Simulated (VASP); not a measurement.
**Run report: AlAs, band-structure run**

- system: AlAs (Imm2, 4 atoms in the cell)
- method: Kohn-Sham DFT of a periodic cell, LDA, VASP PAW LDA potentials, recommended, no spin polarisation (VASP 6.6.1)

The structure was built on a prototype by a generator; it need not be a known phase.

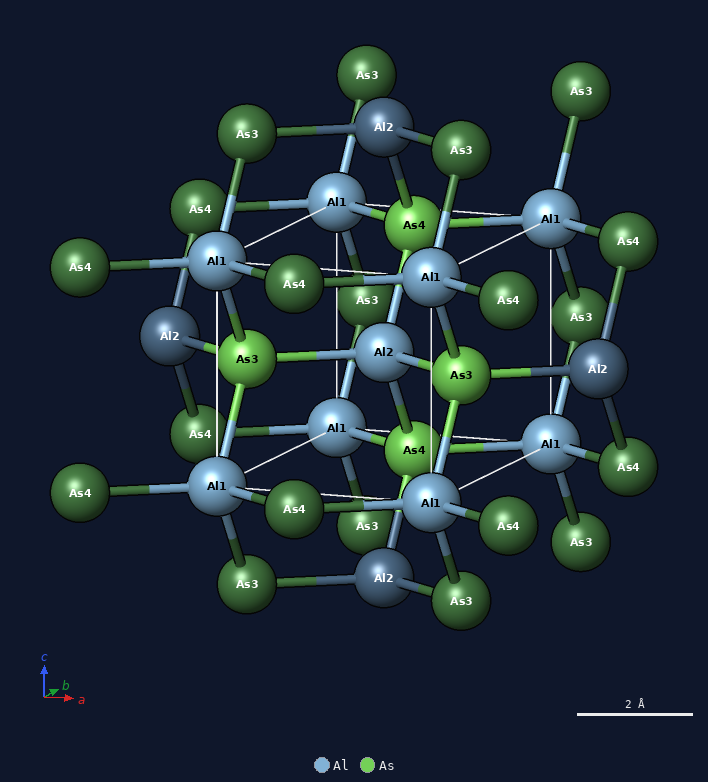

*The structure as given in the input (ball-and-stick view of the cell of the calculation, seen slightly off an axis; neighbours outside the cell are drawn fainter; atoms are numbered from 1 in the order of the input).*

## INCAR
```
SYSTEM = AlAs
  ALGO = Normal
  EDIFF = 1E-6
  ENCUT = 220
  ISIF = 2
  ISMEAR = 0
  LASPH = .TRUE.
  LCHARG = .FALSE.
  LREAL = .FALSE.
  LWAVE = .FALSE.
  NBANDS = 16
  NELM = 80
  PREC = Accurate
  SIGMA = 0.02
```

## KPOINTS
```
k-points
0
G
  3 3 3
  0 0 0
```

## KPOINTS_OPT
```
path GXSYGZURTZ,YT,UX,SR
10
line-mode
reciprocal
 0.0000000000  0.0000000000  0.0000000000  G
-0.5000000000  0.0000000000  0.0000000000  X

-0.5000000000  0.0000000000  0.0000000000  X
-0.5000000000  0.0000000000 -0.5000000000  S

-0.5000000000  0.0000000000 -0.5000000000  S
 0.0000000000  0.0000000000 -0.5000000000  Y

 0.0000000000  0.0000000000 -0.5000000000  Y
 0.0000000000  0.0000000000  0.0000000000  G

 0.0000000000  0.0000000000  0.0000000000  G
 0.0000000000 -0.5000000000  0.0000000000  Z

 0.0000000000 -0.5000000000  0.0000000000  Z
-0.5000000000 -0.5000000000  0.0000000000  U

-0.5000000000 -0.5000000000  0.0000000000  U
-0.5000000000 -0.5000000000 -0.5000000000  R

-0.5000000000 -0.5000000000 -0.5000000000  R
 0.0000000000 -0.5000000000 -0.5000000000  T

 0.0000000000 -0.5000000000 -0.5000000000  T
 0.0000000000 -0.5000000000  0.0000000000  Z

 0.0000000000  0.0000000000 -0.5000000000  Y
 0.0000000000 -0.5000000000 -0.5000000000  T

-0.5000000000 -0.5000000000  0.0000000000  U
-0.5000000000  0.0000000000  0.0000000000  X

-0.5000000000  0.0000000000 -0.5000000000  S
-0.5000000000 -0.5000000000 -0.5000000000  R
```

## POSCAR
```
AlAs                                    
1.0
    4.0130628506      0.0000000000      0.0000000000
    0.0000000000      5.6753279100      0.0000000000
    0.0000000000      0.0000000000      4.0019609286
  Al              As            
     2     2
Direct
     0.0000000000000000    0.9998551087826117    1.0000000000000000
     0.5000000000000000    0.4998551087826118    0.5000000000000000
     0.0000000000000000    0.2501448912173883    0.5000000000000000
     0.5000000000000000    0.7501448912173883    0.0000000000000000
```

Machine: 1 thread of Intel Xeon (Granite Rapids), 96 GiB of memory available, shared host.

Launch command:
```bash
cat potpaw_LDA.64/Al/POTCAR potpaw_LDA.64/As/POTCAR > POTCAR
mpirun -np 1 vasp_std > vasp.out
```

## OSZICAR
```
N       E                     dE             d eps       ncg     rms          rms(c)
DAV:   1     0.174247151852E+02    0.17425E+02   -0.32069E+03   256   0.377E+02
DAV:   2    -0.196702691712E+02   -0.37095E+02   -0.33296E+02   320   0.912E+01
DAV:   3    -0.213595893519E+02   -0.16893E+01   -0.16846E+01   344   0.202E+01
DAV:   4    -0.213718793922E+02   -0.12290E-01   -0.12288E-01   304   0.210E+00
DAV:   5    -0.213720089113E+02   -0.12952E-03   -0.12951E-03   344   0.206E-01    0.503E+00
DAV:   6    -0.208081513680E+02    0.56386E+00   -0.54620E-01   296   0.330E+00    0.280E+00
DAV:   7    -0.206837886216E+02    0.12436E+00   -0.30533E-01   352   0.239E+00    0.914E-01
DAV:   8    -0.206763950165E+02    0.73936E-02   -0.21382E-02   312   0.699E-01    0.151E-01
DAV:   9    -0.206764190112E+02   -0.23995E-04   -0.87482E-04   336   0.170E-01    0.574E-02
DAV:  10    -0.206764382719E+02   -0.19261E-04   -0.75778E-05   328   0.440E-02    0.114E-02
[... 96 further cycles ...]
DAV:   5    -0.121913451679E+03   -0.79339E-03      344
DAV:   6    -0.121913466240E+03   -0.14561E-04      328
DAV:   7    -0.121913466562E+03   -0.32272E-06      296
       N       E                     dE             ncg
DAV:   1     0.758463035362E+02   -0.28976E+04      256
DAV:   2    -0.163166436257E+03   -0.23901E+03      360
DAV:   3    -0.174220234796E+03   -0.11054E+02      312
DAV:   4    -0.174300265384E+03   -0.80031E-01      328
DAV:   5    -0.174301029918E+03   -0.76453E-03      312
DAV:   6    -0.174301041507E+03   -0.11589E-04      336
DAV:   7    -0.174301041699E+03   -0.19146E-06      232
```

## Parts of OUTCAR
```
SYSTEM = AlAs
   EDIFF = 1E-6
   ENCUT = 220
   ISIF = 2
   ISMEAR = 0
   LASPH = .TRUE.
   LREAL = .FALSE.
   NELM = 80
   PREC = Accurate

 ion  position               nearest neighbor table
   1  0.000  1.000  0.000-   3 2.45   3 2.45   4 2.46   4 2.46
   2  0.500  0.500  0.500-   4 2.45   4 2.45   3 2.46   3 2.46
   3  0.000  0.250  0.500-   1 2.45   1 2.45   2 2.46   2 2.46
   4  0.500  0.750  0.000-   2 2.45   2 2.45   1 2.46   1 2.46

  LATTYP: Found a simple orthorhombic cell.
 ALAT       =     4.0019609286
 B/A-ratio  =     1.0027741205
 C/A-ratio  =     1.4181367613

  Lattice vectors:

 A1 = (   0.0000000000,   0.0000000000,   4.0019609286)
 A2 = (   4.0130628506,   0.0000000000,   0.0000000000)
 A3 = (   0.0000000000,   5.6753279100,   0.0000000000)

Analysis of symmetry for initial positions (statically):
=====================================================================
 Subroutine PRICEL returns following result:

  LATTYP: Found a body centered orthorhombic cell.
 ALAT       =     4.0019609286
 B/A-ratio  =     1.0027741205
 C/A-ratio  =     1.4181367613

  Lattice vectors:

 A1 = (  -2.0065314253,  -2.8376639550,  -2.0009804643)
 A2 = (   2.0065314253,  -2.8376639550,   2.0009804643)
 A3 = (  -2.0065314253,   2.8376639550,   2.0009804643)

   2 primitive cells build up your supercell.

 Routine SETGRP: Setting up the symmetry group for a
 simple orthorhombic supercell.

 Subroutine GETGRP returns: Found  4 space group operations
 (whereof  4 operations were pure point group operations)
 out of a pool of  8 trial point group operations.

The static configuration has the point symmetry C_2v.

Analysis of symmetry for dynamics (positions and initial velocities):
=====================================================================
 Subroutine PRICEL returns following result:

  LATTYP: Found a body centered orthorhombic cell.
 ALAT       =     4.0019609286
 B/A-ratio  =     1.0027741205
 C/A-ratio  =     1.4181367613

  Lattice vectors:

 A1 = (  -2.0065314253,  -2.8376639550,  -2.0009804643)
 A2 = (   2.0065314253,  -2.8376639550,   2.0009804643)
 A3 = (  -2.0065314253,   2.8376639550,   2.0009804643)

   2 primitive cells build up your supercell.

 Routine SETGRP: Setting up the symmetry group for a
 simple orthorhombic supercell.

 Subroutine GETGRP returns: Found  4 space group operations
 (whereof  4 operations were pure point group operations)
 out of a pool of  8 trial point group operations.

The dynamic configuration has the point symmetry C_2v.

 Subroutine INISYM returns: Found  4 space group operations
 (whereof  4 operations are pure point group operations),
 and found     2 'primitive' translations

----------------------------------------------------------------------------------------

                                     Primitive cell

  volume of cell :      45.5732

  direct lattice vectors                    reciprocal lattice vectors
    -2.006531425 -2.837663955 -2.000980464    -0.249186229 -0.176201273  0.000000000
     2.006531425 -2.837663955  2.000980464    -0.000000000 -0.176201273  0.249877502
    -2.006531425  2.837663955  2.000980464    -0.249186229  0.000000000  0.249877502

  length of vectors
     4.010290251  4.010290251  4.010290251     0.305189556  0.305754239  0.352891687

  position of ions in fractional coordinates (direct lattice)
     0.000144891  0.000144891  0.000000000
     0.749855109  0.249855109  0.500000000

  ion indices of the primitive-cell ions
   primitive index   ion index
                 1           1
                 2           4

----------------------------------------------------------------------------------------

 KPOINTS: k-points

Automatic generation of k-mesh.
 Grid dimensions read from file:
 generate k-points for:    3    3    3

 Generating k-lattice:

  Cartesian coordinates                     Fractional coordinates (reciprocal lattice)
     0.083062076  0.000000000  0.000000000     0.333333333  0.000000000  0.000000000
     0.000000000  0.058733758  0.000000000     0.000000000  0.333333333  0.000000000
     0.000000000  0.000000000  0.083292501     0.000000000  0.000000000  0.333333333

  Length of vectors
     0.083062076  0.058733758  0.083292501

  Shift w.r.t. Gamma in fractional coordinates (k-lattice)
     0.000000000  0.000000000  0.000000000

 Subroutine IBZKPT returns following result:
 ===========================================

 Found      8 irreducible k-points:

 Following reciprocal coordinates:
            Coordinates               Weight
  0.000000  0.000000  0.000000      1.000000
  0.333333  0.000000  0.000000      2.000000
  0.000000  0.333333  0.000000      2.000000
  0.333333  0.333333  0.000000      4.000000
  0.000000  0.000000  0.333333      2.000000
  0.333333  0.000000  0.333333      4.000000
  0.000000  0.333333  0.333333      4.000000
  0.333333  0.333333  0.333333      8.000000
   k-points           NKPTS =      8   k-points in BZ     NKDIM =      8   number of bands    NBANDS=     16
   number of dos      NEDOS =    301   number of ions     NIONS =      4
   total plane-waves  NPLWV =  11200
   dimension x,y,z NGX =    20 NGY =   28 NGZ =   20
   dimension x,y,z NGXF=    40 NGYF=   56 NGZF=   40
   ions per type =               2   2
   NGX,Y,Z   is equivalent  to a cutoff of   8.29,  8.20,  8.31 a.u.
   NGXF,Y,Z  is equivalent  to a cutoff of  16.57, 16.40, 16.62 a.u.
 SYSTEM =  AlAs
   PREC   = accura    normal or accurate (medium, high low for compatibility)
   ISTART =      0    job   : 0-new  1-cont  2-samecut
   ICHARG =      2    charge: 1-file 2-atom 10-const
   ISPIN  =      1    spin polarized calculation?
   LNONCOLLINEAR =      F non collinear calculations
   LSORBIT =      F    spin-orbit coupling
   LASPH  =      T    aspherical Exc in radial PAW
   ENCUT  =  220.0 eV  16.17 Ry    4.02 a.u.   4.85  6.86  4.84*2*pi/ulx,y,z
   NELM   =     80;   NELMIN=  2; NELMDL= -5     # of ELM steps
   EDIFF  = 0.1E-05   stopping-criterion for ELM
   LREAL  =      F    real-space projection
   EDIFFG = 0.1E-04   stopping-criterion for IOM
   NSW    =      0    number of steps for IOM
   IBRION =     -1    ionic relax: 0-MD 1-quasi-New 2-CG
   NFREE  =      0    steps in history (QN), initial steepest desc. (CG)
   ISIF   =      2    stress and relaxation
   ISYM   =      2    0-nonsym 1-usesym 2-fastsym
   POTIM  = 0.5000    time-step for ionic-motion
   TEBEG  =    0.0;   TEEND  =   0.0 temperature during run
   PSTRESS=    0.0 pullay stress
   NELECT =      16.0000    total number of electrons
   NUPDOWN=      -1.0000    fix difference up-down
   EMIN   =  10.00;   EMAX   =-10.00  energy-range for DOS
   EFERMI =   0.00;   METHOD = LEGACY
   ISMEAR =     0;   SIGMA  =   0.02  broadening in eV -4-tet -1-fermi 0-gaus
   EFERMI_NEDOS =   21; number of points for ismear=-14 and -15
   IALGO  =     38    algorithm
   IMIX   =      4    mixing-type and parameters
     AMIX     =   0.40;   BMIX     =  1.00
     AMIX_MAG =   1.60;   BMIX_MAG =  1.00
  volume/ion in A,a.u.               =      22.79       153.77
  Fermi-wavevector in a.u.,A,eV,Ry     =   0.916646  1.732209 11.432154  0.840240
  Thomas-Fermi vector in A             =   2.041525
   LORBIT       =      0    0 simple, 1 ext, 2 COOP (PROOUT), +10 PAW based schemes
   GGA     = CA    functional components
   LHFCALC =     F    Hartree Fock is set to
   AEXX    =    0.0000 exact exchange contribution
   IVDW    =     0    specifies the selected vdW correction
   LEPSILON=     F    determine dielectric tensor
   LRPA    =     F    only Hartree local field effects (RPA)
 non-spin polarized calculation
 Gauss-broadening in eV      SIGMA  =   0.02
  energy-cutoff  :      220.00
  volume of cell :       91.15
 maximum number of plane-waves:       681
 NGX is ok and might be reduce to    20
   NGX =  9   NGY = 13   NGZ =  9

 number of electron      16.0000013 magnetization

 Free energy of the ion-electron system (eV)
  ---------------------------------------------------
  ext. energy  EPLUGINS =         0.00000000
  ---------------------------------------------------
  free energy    TOTEN  =       -20.67643763 eV

  energy without entropy =      -20.67643763  energy(sigma->0) =      -20.67643763

 E-fermi :   3.9070     XC(G=0):  -9.2485     alpha+bet :-10.2955

 val. band max:        3.8051762531   @ k =   0.0000   0.0000   0.0000
 cond. band min:       5.0999776004   @ k =   0.0000   0.0000   0.0000
 fundamental gap:      1.2948013472
 Fermi energy:         3.9069522544

 k-point     1 :       0.0000    0.0000    0.0000
  band No.  band energies     occupation
      1      -8.0873      2.00000
      2      -6.1322      2.00000
      3      -1.6763      2.00000
      4       1.6000      2.00000
      5       1.6304      2.00000
      6       3.7816      2.00000
      7       3.7860      2.00000
      8       3.8052      2.00000
      9       5.1000      0.00000
     10       5.6120      0.00000
     11       5.9624      0.00000
     12       7.9743      0.00000
     13       7.9870      0.00000
     14       8.0072      0.00000
     15      12.3484      0.00000
     16      12.7995      0.00000

 k-point     2 :       0.3333    0.0000    0.0000
  band No.  band energies     occupation
      1      -7.4112      2.00000
      2      -6.2698      2.00000
      3      -1.2979      2.00000
      4       0.2315      2.00000
      5       0.4379      2.00000
      6       2.0775      2.00000
      7       2.2670      2.00000
      8       3.4635      2.00000
      9       6.2787      0.00000
     10       7.3348      0.00000
     11       8.4250      0.00000
     12       8.7017      0.00000
     13       9.5681      0.00000
     14       9.9930      0.00000
     15      11.0030      0.00000
     16      11.0283      0.00000

 k-point     3 :       0.0000    0.3333    0.0000
  band No.  band energies     occupation
      1      -7.7309      2.00000
      2      -6.8100      2.00000
      3      -0.5435      2.00000
      4       1.7299      2.00000
      5       1.9824      2.00000
      6       2.0116      2.00000
      7       2.9933      2.00000
      8       3.0183      2.00000
      9       5.6577      0.00000
     10       6.6668      0.00000
     11       6.9603      0.00000
     12       7.5508      0.00000
     13       9.3076      0.00000
     14       9.3295      0.00000
     15      10.6146      0.00000
     16      11.8477      0.00000

 k-point     4 :       0.3333    0.3333    0.0000
  band No.  band energies     occupation
      1      -7.1477      2.00000
      2      -6.5726      2.00000
      3      -1.5096      2.00000
      4      -0.7435      2.00000
      5       1.6473      2.00000
      6       2.5398      2.00000
      7       3.1171      2.00000
      8       3.1393      2.00000
      9       6.0012      0.00000
     10       6.6440      0.00000
     11       8.4455      0.00000
     12       8.5604      0.00000
     13       8.5873      0.00000
     14       9.5038      0.00000
     15      10.7651      0.00000
     16      11.1027      0.00000

 k-point     5 :       0.0000    0.0000    0.3333
  band No.  band energies     occupation
      1      -7.4062      2.00000
      2      -6.2617      2.00000
      3      -1.2954      2.00000
      4       0.2346      2.00000
      5       0.4425      2.00000
      6       2.0870      2.00000
      7       2.2422      2.00000
      8       3.4472      2.00000
      9       6.2477      0.00000
     10       7.2977      0.00000
     11       8.4089      0.00000
     12       8.6752      0.00000
     13       9.5744      0.00000
     14      10.0328      0.00000
     15      10.9908      0.00000
     16      10.9956      0.00000

 k-point     6 :       0.3333    0.0000    0.3333
  band No.  band energies     occupation
      1      -6.8069      2.00000
      2      -6.1048      2.00000
      3      -1.4291      2.00000
      4      -0.5338      2.00000
      5       0.8268      2.00000
      6       1.0744      2.00000
      7       1.9834      2.00000
      8       1.9874      2.00000
      9       5.6546      0.00000
     10       6.6651      0.00000
     11       6.8495      0.00000
     12       7.7854      0.00000
     13      10.7905      0.00000
     14      11.5008      0.00000
     15      11.8295      0.00000
     16      11.8542      0.00000

 k-point     7 :       0.0000    0.3333    0.3333
  band No.  band energies     occupation
      1      -7.1424      2.00000
      2      -6.5659      2.00000
      3      -1.5021      2.00000
      4      -0.7347      2.00000
      5       1.6430      2.00000
      6       2.5164      2.00000
      7       3.1131      2.00000
      8       3.1200      2.00000
      9       5.9804      0.00000
     10       6.6149      0.00000
     11       8.4423      0.00000
     12       8.5631      0.00000
     13       8.5642      0.00000
     14       9.4845      0.00000
     15      10.8273      0.00000
     16      11.1040      0.00000

 k-point     8 :       0.3333    0.3333    0.3333
  band No.  band energies     occupation
      1      -6.6217      2.00000
      2      -6.2647      2.00000
      3      -1.2924      2.00000
      4      -0.8814      2.00000
      5       0.2376      2.00000
      6       1.0449      2.00000
      7       2.1247      2.00000
      8       2.2416      2.00000
      9       6.2567      0.00000
     10       7.3439      0.00000
     11       8.2065      0.00000
     12       8.8166      0.00000
     13       9.9995      0.00000
     14      10.9904      0.00000
     15      11.2530      0.00000
     16      11.5628      0.00000

------------------------ aborting loop because EDIFF is reached ----------------------------------------

  FORCE on cell =-STRESS in cart. coord.  units (eV):
  Direction    XX          YY          ZZ          XY          YZ          ZX
  --------------------------------------------------------------------------------------
  -------------------------------------------------------------------------------------
  Total       -0.1905362     -1.5595128      0.0108185      0.0000000      0.0000000      0.0000000
  in kB       -3.3492552    -27.4132009      0.1901687      0.0000000      0.0000000      0.0000000
  external PRESSURE =     -10.1907625 kB  Pullay stress =       0.0000000 kB

 VOLUME and BASIS-vectors are now :
 -----------------------------------------------------------------------------
  energy-cutoff  :      220.00
  volume of cell :       91.15
      direct lattice vectors                 reciprocal lattice vectors
     4.013062851  0.000000000  0.000000000     0.249186229  0.000000000  0.000000000
     0.000000000  5.675327910  0.000000000     0.000000000  0.176201273  0.000000000
     0.000000000  0.000000000  4.001960929     0.000000000  0.000000000  0.249877502

 POSITION                                       TOTAL-FORCE (eV/Angst)
 -----------------------------------------------------------------------------------
      0.00000      5.67451      0.00000        -0.000000     -0.005080     -0.000000
      2.00653      2.83684      2.00098        -0.000000     -0.005080     -0.000000
      0.00000      1.41965      2.00098        -0.000000      0.005080      0.000000
      2.00653      4.25732      0.00000         0.000000      0.005080      0.000000
 -----------------------------------------------------------------------------------
    total drift:                                0.000000      0.000032     -0.000000

  FREE ENERGIE OF THE ION-ELECTRON SYSTEM (eV)
  ---------------------------------------------------
  free  energy   TOTEN  =       -20.6764376289 eV

  energy  without entropy=      -20.6764376289  energy(sigma->0) =      -20.67643763
```

## CONTCAR
```
AlAs
   1.00000000000000
     4.0130628505999999    0.0000000000000000    0.0000000000000000
     0.0000000000000000    5.6753279100000000    0.0000000000000000
     0.0000000000000000    0.0000000000000000    4.0019609286000000
  Al              As
     2     2
Direct
     0.0000000000000000    0.9998551087826115    0.0000000000000000
     0.5000000000000000    0.4998551087826115    0.5000000000000000
     0.0000000000000000    0.2501448912173885    0.5000000000000000
     0.5000000000000000    0.7501448912173885    0.0000000000000000

  0.00000000E+00  0.00000000E+00  0.00000000E+00
  0.00000000E+00  0.00000000E+00  0.00000000E+00
  0.00000000E+00  0.00000000E+00  0.00000000E+00
  0.00000000E+00  0.00000000E+00  0.00000000E+00
```

## Results in brief

```json
{"quantity": "outcome", "value": "converged"}
{"quantity": "space group (tolerance 0.01 Å)", "value": "Imm2 (44)"}
{"quantity": "electrons treated", "value": "16"}
{"quantity": "free energy", "value": "−20.6764 eV"}
{"quantity": "Fermi energy of the self-consistent step", "value": "3.907 eV"}
{"quantity": "gap on the k-point mesh", "value": "1.29 eV"}
{"quantity": "gap on the band path", "value": "1.29 eV"}
{"quantity": "pressure", "value": "−1.02 GPa"}
{"quantity": "largest force (length of the vector)", "value": "0.005 eV/Å"}
{"quantity": "wall time", "value": "9.5 s"}
{"quantity": "peak memory", "value": "0.13 GiB"}
```
